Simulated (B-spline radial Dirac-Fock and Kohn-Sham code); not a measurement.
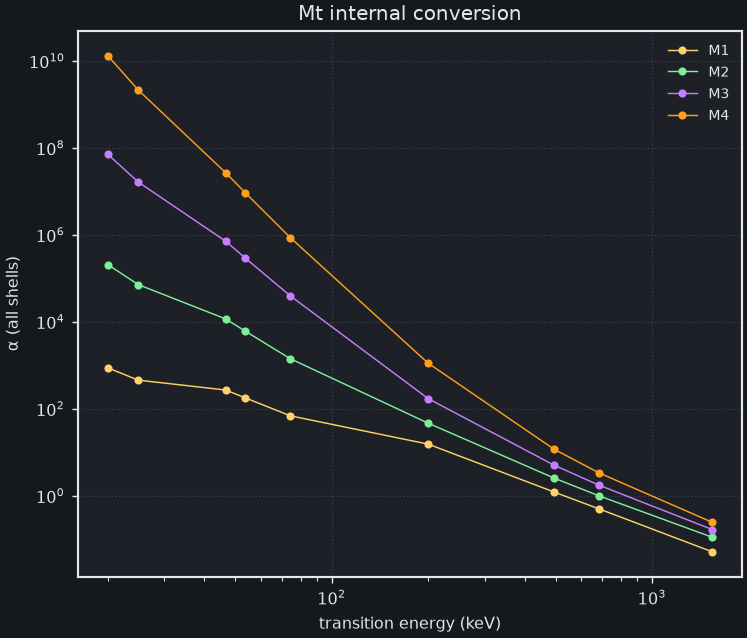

Total internal conversion coefficients against transition energy, at the marked points and joined by straight lines (also across edges). The total sums all shells and leaves out internal pair formation. It refers to meitnerium (Z = 109). Computed with a B-spline radial code: a Dirac–Hartree–Slater potential of the neutral atom, no hole, surface-current nucleus.

How do the multipoles rank at 200 keV?

Answer. M4 (1120), M3 (171), M2 (46.6), M1 (15.4).
